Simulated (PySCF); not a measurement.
## Electronic structure of C4H8F2O2 (SMILES CCOC(F)(F)OC) in real space

Input file:

```
{"job": {"kind": "uv", "xc": "CAM-B3LYP", "basis": "def2-SVPD", "nstates": 8, "ntriplets": 3}, "charge": 0, "multiplicity": 1}
C     -2.448661     0.066449     0.593516
C     -1.335940     0.039221    -0.442418
O     -0.057073     0.369557     0.133497
C      0.702859    -0.644990     0.549245
F      1.005442    -1.471354    -0.525439
F      0.051078    -1.479641     1.394655
O      1.822258    -0.257526     1.169670
C      2.637334     0.657170     0.436652
H     -2.301004    -0.708067     1.341266
H     -2.469275     1.033103     1.089910
H     -3.400657    -0.099347     0.096626
H     -1.493744     0.808935    -1.201048
H     -1.272505    -0.938569    -0.927671
H      3.512518     0.814657     1.061049
H      2.107799     1.597322     0.274892
H      2.931971     0.222023    -0.520848
```

Launched as:

```sh
OMP_NUM_THREADS=1 python probes_run.py task.json out
```

Geometry: GFN2-xTB.

The calculation used CAM-B3LYP/def2-SVPD, SCF density, gas phase in PySCF 2.14.0.

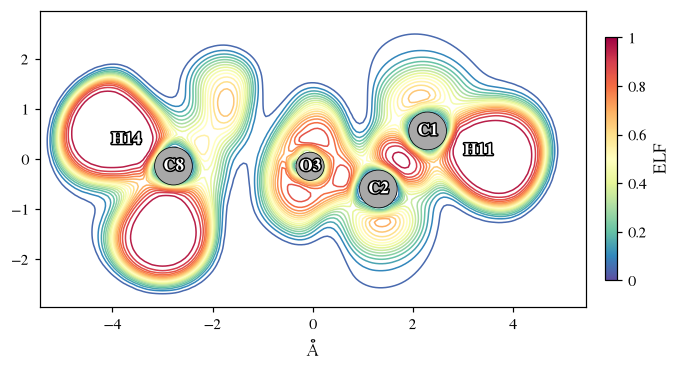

Figure 1. Electron localisation function on the plane of atoms C2, C1 and H11. Grey discs cover the atomic cores.

**What does the map show?**

Atoms in the plane: C, O and H.
C–C (1.52 Å): the ELF peaks at about 0.95 between the atoms; a shared electron pair.
C–H (1.09 Å): the ELF climbs to about 1 towards the hydrogen, as it does in any bond to H: a covalent bond by its length.
C–O (1.44 Å): the ELF peaks at about 0.90 between the atoms (a shared but strongly polarised pair).
The ELF also peaks beside O3, away from the bonds: lone-pair regions.

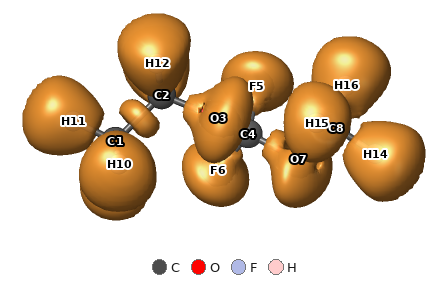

Figure 2. Isosurface of the ELF at 0.75 (orange), seen from one side. Core shells and regions of very low density are left out.

**Identify the bonds, lone pairs and shells in this picture.**

The ELF exceeds this value in one region between bonded C–C atoms (shared pairs), eight regions around hydrogen nuclei, two regions on F in which the atom's valence shell and bonds are merged and two regions on O in which the atom's valence shell and bonds are merged.


C–O (1.33 Å): the ELF peaks at about 0.90 between the atoms, as expected for a polar covalent bond. C–F (1.36 Å): the ELF peaks at about 0.85 between the atoms; a polar covalent bond.

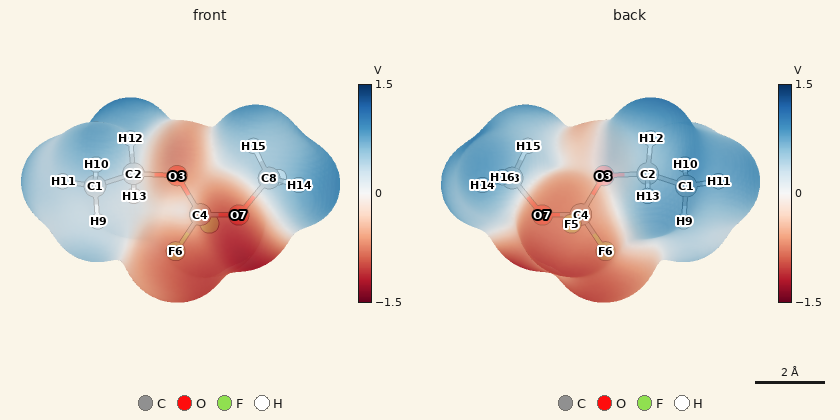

Figure 3. The electrostatic potential painted on the density surface at 0.002 e/bohr³, seen from the front and from behind; the colour scale runs from red (negative) to blue (positive).

**Describe the electrostatic potential map.**

The most negative region (about −1.2 V) lies over O7, the most positive (about +1.0 V) over C2, C8, H12 and H14. O7 is a likely acceptor of a hydrogen bond.

The TDDFT CAM-B3LYP/def2-SVPD run behind this (16 atoms in its input) took 67 s on one thread of Arm Neoverse V1, with a peak memory of 1.1 GiB. The host was shared with other jobs, which can slow a run.
